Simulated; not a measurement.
## Electronic structure of Br2F2Si (SMILES F[Si](F)(Br)Br) in real space

Input

```
crystal:
  periodic: [false, false, false]
  atoms:
    - {symbol: Br, position_ang: [-1.341030, -0.500774, -1.569348]}
    - {symbol: Br, position_ang: [0.579510, 2.019891, 0.176676]}
    - {symbol: F, position_ang: [1.374245, -0.958177, -0.146929]}
    - {symbol: F, position_ang: [-0.609454, -0.547357, 1.441942]}
    - {symbol: Si, position_ang: [0.046627, -0.087385, 0.056258]}
basis:
  gaussian: {orbitals: def2-TZVPD}
hamiltonian: {xc: {name: PBE0}}
output: {forces: true, orbitals: {seedname: orbitals}}
```

Launched as:

```sh
dft run input.yaml --threads 2 --pin off --max-ram 5220MiB --events-out events.jsonl --progress --plain --runs-dir runs
```

Geometry: PBE0-D4/def2-SVP.

Computed with isolated molecule in a Gaussian basis; Kohn-Sham density functional theory, functional PBE0.

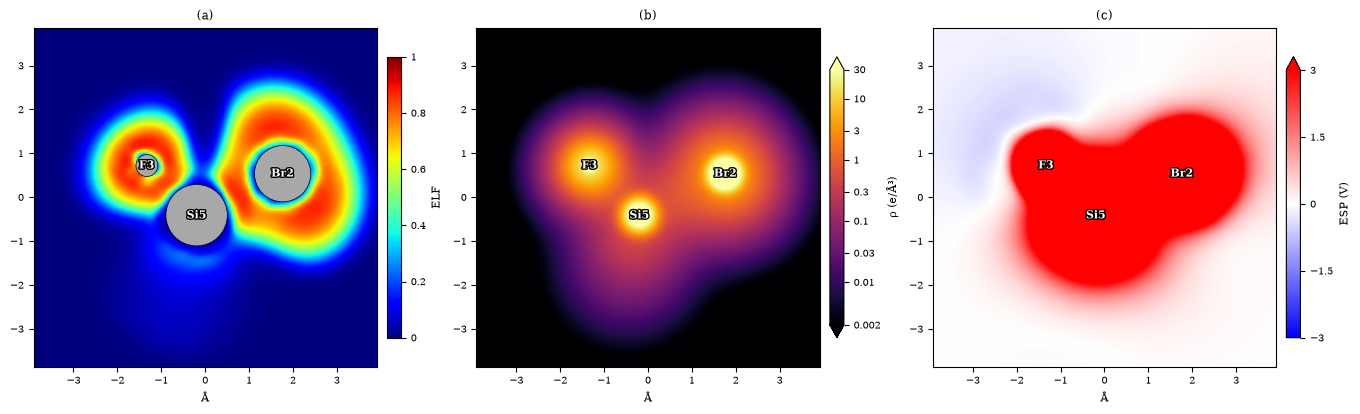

Figure 1. (a) ELF; (b) electron density; (c) molecular electrostatic potential on the plane of atoms Br2, Si5 and F3. Grey discs cover the atomic cores in the ELF map.

**Describe what can be read from this map.**

The section cuts through Br, F and Si sites. Si–F (1.60 Å): ρ at the midpoint is about 1.2 e/Å³; the ELF peaks at about 0.85 in the valence shell of F, 0.6 Å from its nucleus, and is about 0.50 at the midpoint. Si–Br (2.18 Å): the density is about 0.86 e/Å³ at the midpoint; the ELF peaks at about 0.85 between the atoms, as expected for a shared but strongly polarised pair. The ELF also peaks beside Br2 and F3, away from the bonds: lone-pair regions. In this plane, outside the dense part of the molecule, the potential is most negative (−0.5 V) near F3.

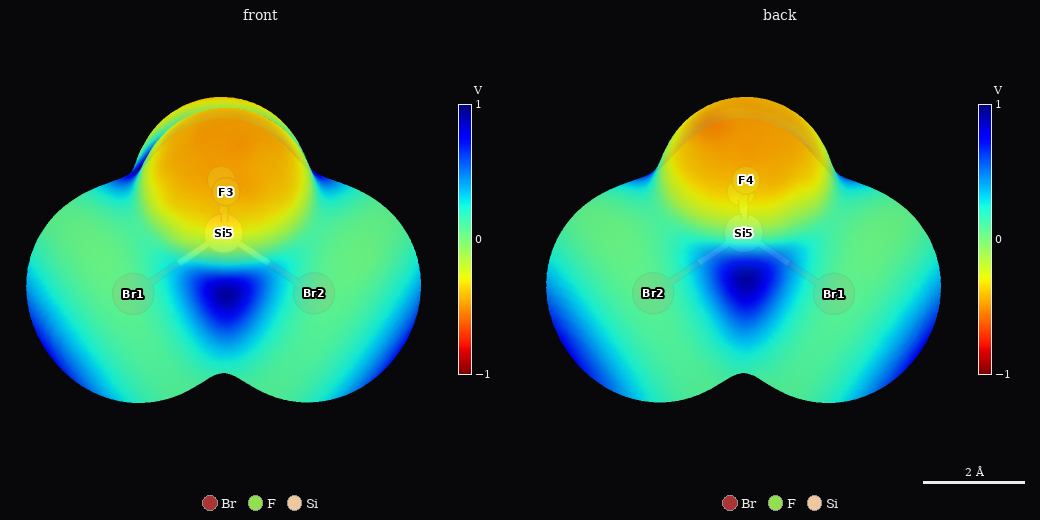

Figure 2. The molecular electrostatic potential painted on the density surface at 0.001 e/bohr³, seen from the front and from behind; the colour scale runs from red (negative) to blue (positive).

**Where is the surface potential most negative and most positive?**

The most negative region (about −0.5 V) lies over F3 and F4, the most positive (about +0.9 V) over Si5. Br1 shows a σ-hole: about +0.8 V at the tip opposite its bond, against about +0.1 V on its flanks. Br2 shows a σ-hole: about +0.8 V at the tip opposite its bond, against about +0.1 V on its flanks.

**How polar is the molecule by this calculation?**

Its dipole moment is 1.05 D.

Cost: the run behind this (5 atoms in its input) took 14 s (wall time) on 2 threads of Arm Neoverse V1. The host was shared, and the program was a development build.
